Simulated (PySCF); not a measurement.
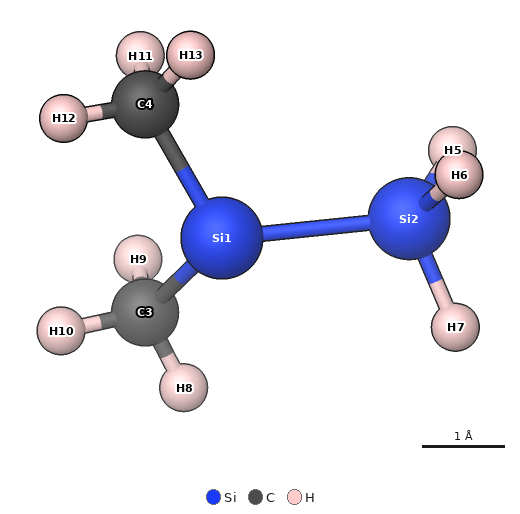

The structure as given in the input (ball-and-stick view, seen at a tilt; atoms are numbered from 1 in the order of the input).

# C₂H₉Si₂: geometry relaxation

The run: geometry relaxation of C₂H₉Si₂, multiplicity 2, SMILES C[Si](C)[SiH3]. Method and program: PBE0-D3(BJ)/def2-SVP geometry optimisation, gas phase (PySCF 2.14.0).

Output
```
step   0  E = -659.99548217  max force = 0.041146
step   1  E = -660.00068087  max force = 0.005109
step   2  E = -660.00093968  max force = 0.001880
step   3  E = -660.00101096  max force = 0.000570
step   4  E = -660.00105085  max force = 0.000561
step   5  E = -660.00108769  max force = 0.000681
step   6  E = -660.00111517  max force = 0.000529
step   7  E = -660.00113242  max force = 0.000300
step   8  E = -660.00114047  max force = 0.000175
optimisation converged
```

Trajectory as extended XYZ (Å, eV, eV/Å), 9 frames, from step=0 to step=8
```
13
Properties=species:S:1:pos:R:3:forces:R:3 step=0 energy=-17959.39184
Si    0.4714    0.0339   -0.4076    0.1523  -0.5965   0.5372
Si   -1.2091    1.6337   -0.6085    0.4931   0.0549   0.0522
C    -0.1090   -1.7616   -0.6904    0.9448   0.4586   0.9489
C     1.4365    0.0730    1.2473   -2.1158  -0.0412   0.0370
H    -2.3297    1.7081    0.3322   -0.4292  -0.1940   0.5963
H    -0.5749    2.9670   -0.5595    0.2342   0.3536  -0.0017
H    -1.8199    1.4897   -1.9253   -0.2582  -0.1215  -0.7337
H    -0.6604   -1.8569   -1.5950   -0.8175  -0.1759  -1.0739
H    -0.7043   -2.1020    0.1668   -0.2253   0.0000   0.0531
H     0.7594   -2.4334   -0.7512    0.1161   0.0074  -0.0334
H     0.7641   -0.3040    2.0659    0.3417   0.1491  -0.4978
H     2.2985   -0.5518    1.2266    1.1270  -0.6565  -0.0856
H     1.6878    1.0869    1.5061    0.4367   0.7619   0.2015
13
Properties=species:S:1:pos:R:3:forces:R:3 step=1 energy=-17959.53330
Si    0.5249   -0.0619   -0.3761   -0.0781   0.2387  -0.0723
Si   -1.0564    1.6246   -0.7557    0.0679  -0.1179  -0.0045
C    -0.1828   -1.7969   -0.6184    0.0374  -0.0458   0.0489
C     1.3487    0.1452    1.3135    0.2627  -0.0544  -0.1942
H    -2.1528    1.5797    0.2695   -0.0398   0.0629  -0.0260
H    -0.4112    2.9741   -0.7016    0.0017  -0.0018   0.0454
H    -1.6674    1.4633   -2.1114   -0.0450  -0.0121  -0.0051
H    -0.7621   -1.8775   -1.5518    0.0297   0.0481   0.0391
H    -0.8387   -2.0777    0.2242   -0.0053   0.0210  -0.0272
H     0.6345   -2.5330   -0.6648    0.0029  -0.0499   0.0079
H     0.6713   -0.1765    2.1121   -0.1569  -0.0872   0.2019
H     2.2609   -0.4743    1.3675   -0.0614   0.0423   0.0635
H     1.6355    1.1907    1.5096   -0.0158  -0.0440  -0.0773
13
Properties=species:S:1:pos:R:3:forces:R:3 step=2 energy=-17959.54034
Si    0.5265   -0.0538   -0.3798   -0.0440   0.0967  -0.0056
Si   -1.0622    1.6218   -0.7577    0.0133  -0.0513   0.0057
C    -0.1756   -1.7918   -0.6137    0.0553  -0.0403   0.0077
C     1.3537    0.1357    1.3097    0.0258  -0.0702  -0.0016
H    -2.1683    1.5916    0.2584   -0.0198   0.0280  -0.0158
H    -0.4167    2.9707   -0.6940    0.0057   0.0019   0.0188
H    -1.6756    1.4621   -2.1141   -0.0086  -0.0108   0.0059
H    -0.7528   -1.8671   -1.5472   -0.0003   0.0029  -0.0056
H    -0.8368   -2.0652    0.2262   -0.0129   0.0176  -0.0052
H     0.6372   -2.5348   -0.6560   -0.0165  -0.0037   0.0069
H     0.6694   -0.1844    2.1153    0.0147   0.0216  -0.0249
H     2.2621   -0.4851    1.3719   -0.0167   0.0001   0.0207
H     1.6434    1.1802    1.4978    0.0039   0.0077  -0.0071
13
Properties=species:S:1:pos:R:3:forces:R:3 step=3 energy=-17959.54228
Si    0.5253   -0.0477   -0.3795   -0.0187   0.0072   0.0136
Si   -1.0687    1.6197   -0.7562   -0.0149  -0.0042   0.0172
C    -0.1711   -1.7890   -0.6125    0.0293  -0.0094  -0.0135
C     1.3594    0.1305    1.3075   -0.0053  -0.0141   0.0089
H    -2.1856    1.6007    0.2487   -0.0043   0.0038  -0.0058
H    -0.4223    2.9682   -0.6851    0.0036  -0.0004   0.0005
H    -1.6779    1.4581   -2.1144    0.0083  -0.0060   0.0009
H    -0.7433   -1.8643   -1.5489   -0.0026  -0.0102  -0.0108
H    -0.8403   -2.0551    0.2233   -0.0115   0.0083   0.0011
H     0.6382   -2.5358   -0.6466   -0.0059   0.0064   0.0084
H     0.6719   -0.1805    2.1139    0.0099   0.0249  -0.0250
H     2.2612   -0.4980    1.3746    0.0014  -0.0141  -0.0057
H     1.6576    1.1732    1.4920    0.0107   0.0078   0.0103
13
Properties=species:S:1:pos:R:3:forces:R:3 step=4 energy=-17959.54337
Si    0.5222   -0.0432   -0.3769   -0.0021  -0.0288   0.0098
Si   -1.0759    1.6185   -0.7523   -0.0231   0.0182   0.0183
C    -0.1685   -1.7868   -0.6129    0.0003   0.0108  -0.0149
C     1.3652    0.1280    1.3059   -0.0131   0.0171   0.0111
H    -2.2031    1.6056    0.2412    0.0051  -0.0100   0.0016
H    -0.4293    2.9669   -0.6763    0.0002  -0.0013  -0.0084
H    -1.6762    1.4535   -2.1140    0.0123   0.0001  -0.0042
H    -0.7319   -1.8654   -1.5547    0.0034  -0.0093  -0.0057
H    -0.8480   -2.0468    0.2166   -0.0062  -0.0018  -0.0002
H     0.6395   -2.5350   -0.6349    0.0041   0.0060   0.0095
H     0.6744   -0.1692    2.1142    0.0061   0.0161  -0.0117
H     2.2576   -0.5134    1.3739    0.0025  -0.0158  -0.0127
H     1.6783    1.1672    1.4869    0.0106  -0.0014   0.0076
13
Properties=species:S:1:pos:R:3:forces:R:3 step=5 energy=-17959.54437
Si    0.5171   -0.0387   -0.3728    0.0097  -0.0350  -0.0025
Si   -1.0854    1.6181   -0.7465   -0.0177   0.0242   0.0095
C    -0.1667   -1.7843   -0.6139   -0.0227   0.0191  -0.0043
C     1.3720    0.1265    1.3041   -0.0131   0.0298   0.0074
H    -2.2232    1.6061    0.2348    0.0099  -0.0169   0.0072
H    -0.4403    2.9671   -0.6654   -0.0036  -0.0007  -0.0104
H    -1.6722    1.4501   -2.1137    0.0088   0.0063  -0.0053
H    -0.7142   -1.8693   -1.5647    0.0093  -0.0041  -0.0006
H    -0.8616   -2.0388    0.2049   -0.0002  -0.0095  -0.0036
H     0.6418   -2.5318   -0.6163    0.0098   0.0031   0.0079
H     0.6780   -0.1483    2.1168    0.0011   0.0030   0.0059
H     2.2491   -0.5360    1.3710    0.0001  -0.0119  -0.0098
H     1.7099    1.1593    1.4783    0.0085  -0.0073  -0.0012
13
Properties=species:S:1:pos:R:3:forces:R:3 step=6 energy=-17959.54512
Si    0.5121   -0.0354   -0.3695    0.0135  -0.0196  -0.0119
Si   -1.0939    1.6187   -0.7409   -0.0039   0.0153  -0.0027
C    -0.1662   -1.7822   -0.6147   -0.0272   0.0138   0.0085
C     1.3773    0.1262    1.3023   -0.0091   0.0214   0.0019
H    -2.2381    1.5999    0.2324    0.0083  -0.0148   0.0083
H    -0.4527    2.9692   -0.6549   -0.0052   0.0005  -0.0054
H    -1.6685    1.4508   -2.1134    0.0008   0.0087  -0.0024
H    -0.6937   -1.8749   -1.5760    0.0100   0.0007   0.0009
H    -0.8773   -2.0336    0.1910    0.0027  -0.0097  -0.0055
H     0.6442   -2.5275   -0.5951    0.0090   0.0001   0.0038
H     0.6812   -0.1229    2.1210   -0.0021  -0.0046   0.0144
H     2.2367   -0.5594    1.3683   -0.0022  -0.0045  -0.0019
H     1.7434    1.1510    1.4663    0.0054  -0.0072  -0.0077
13
Properties=species:S:1:pos:R:3:forces:R:3 step=7 energy=-17959.54559
Si    0.5095   -0.0340   -0.3689    0.0108  -0.0010  -0.0134
Si   -1.0988    1.6195   -0.7374    0.0073   0.0020  -0.0098
C    -0.1664   -1.7812   -0.6152   -0.0154   0.0027   0.0137
C     1.3797    0.1272    1.3002   -0.0041   0.0045  -0.0020
H    -2.2436    1.5884    0.2346    0.0030  -0.0071   0.0054
H    -0.4633    2.9721   -0.6459   -0.0040   0.0011   0.0016
H    -1.6680    1.4563   -2.1128   -0.0058   0.0066   0.0015
H    -0.6754   -1.8807   -1.5857    0.0059   0.0025   0.0000
H    -0.8913   -2.0313    0.1786    0.0018  -0.0037  -0.0045
H     0.6459   -2.5239   -0.5764    0.0038  -0.0017  -0.0003
H     0.6822   -0.0991    2.1245   -0.0032  -0.0044   0.0111
H     2.2235   -0.5777    1.3679   -0.0022   0.0017   0.0046
H     1.7702    1.1445    1.4532    0.0021  -0.0031  -0.0079
13
Properties=species:S:1:pos:R:3:forces:R:3 step=8 energy=-17959.54581
Si    0.5101   -0.0343   -0.3712    0.0058   0.0057  -0.0090
Si   -1.0994    1.6195   -0.7364    0.0085  -0.0048  -0.0080
C    -0.1667   -1.7814   -0.6155   -0.0008  -0.0044   0.0089
C     1.3796    0.1286    1.2983   -0.0002  -0.0053  -0.0023
H    -2.2407    1.5771    0.2392   -0.0010  -0.0007   0.0017
H    -0.4685    2.9738   -0.6393   -0.0015   0.0009   0.0049
H    -1.6707    1.4631   -2.1116   -0.0066   0.0028   0.0031
H    -0.6645   -1.8849   -1.5913    0.0011   0.0016  -0.0009
H    -0.8993   -2.0300    0.1714   -0.0004   0.0021  -0.0018
H     0.6461   -2.5232   -0.5656   -0.0011  -0.0016  -0.0017
H     0.6803   -0.0837    2.1250   -0.0026  -0.0004   0.0028
H     2.2147   -0.5862    1.3704   -0.0012   0.0032   0.0056
H     1.7833    1.1418    1.4433    0.0000   0.0008  -0.0035
```

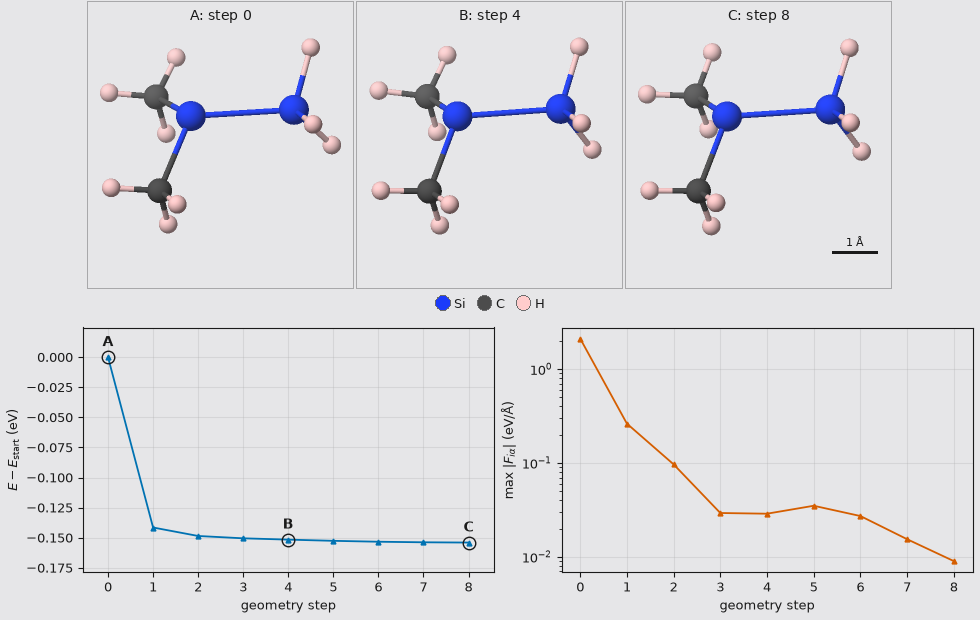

Frames of the relaxation (ball-and-stick view, seen at a tilt) above the curves, on which the letters mark them (steps are counted from 0).

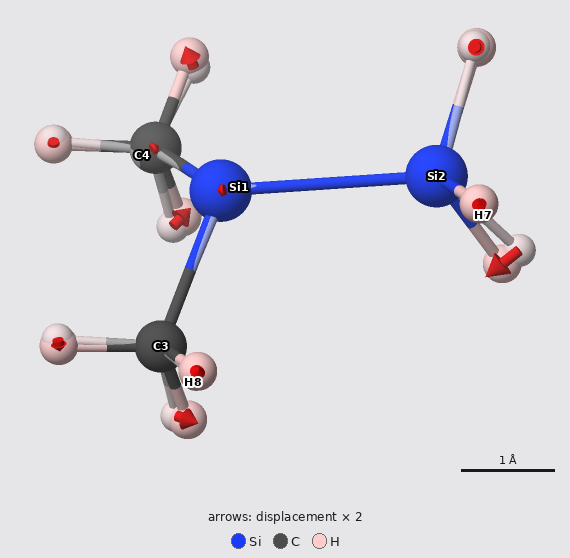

Start (faint) and end (solid) with the displacements as red arrows, magnified 2 times (ball-and-stick view, seen at a tilt). The two geometries are laid on each other by the best rigid fit. After 8 geometry steps the energy has fallen by 0.154 eV. The largest force component goes from 2.1 to 0.009 eV/Å. The atom that moves furthest after the best rigid fit is H5 (0.24 Å). Largest moves by element: H 0.24 Å, C 0.05 Å, Si 0.05 Å. Among the contacts that change: Si2–H7 1.459 → 1.497 Å, Si2–H5 1.465 → 1.502 Å, C3–H8 1.064 → 1.100 Å, Si1–C4 1.916 → 1.889 Å. Among the angles that change: Si1–Si2–H5 122.1° → 113.7°, C3–Si1–C4 107.5° → 111.0°, H12–C4–H13 111.6° → 108.1°. (Atoms are counted from 1 in the order of the input.)

This output came from the following input.

Input file
```
{"job": {"xc": "PBE0", "basis": "def2-SVP", "d3": "d3bj", "grid": 2, "kind": "geom", "shake": 0.01}, "charge": 0, "multiplicity": 2}
Si     0.471356     0.033900    -0.407620
Si    -1.209114     1.633731    -0.608543
C     -0.108973    -1.761587    -0.690418
C      1.436454     0.073000     1.247276
H     -2.329683     1.708079     0.332226
H     -0.574949     2.967028    -0.559530
H     -1.819909     1.489699    -1.925341
H     -0.660386    -1.856859    -1.594991
H     -0.704324    -2.102022     0.166842
H      0.759406    -2.433368    -0.751174
H      0.764078    -0.304027     2.065941
H      2.298499    -0.551848     1.226614
H      1.687753     1.086902     1.506121
```

The first line tells a small driver script what to run in PySCF; the rest is the geometry in Å.

Launched with:
```bash
OMP_NUM_THREADS=1 python <driver script> task.json out
```

Key numbers

- outcome: converged
- total energy: −660.001140 hartree
- ⟨S²⟩: 0.753
- dipole moment: 1.31 D
- point group: Cs
- hardware: 1 CPU thread, shared host
- wall time: 62 s
- peak memory: 0.58 GiB

Hardware: one thread of Arm Neoverse V2. The machine was shared with other jobs.
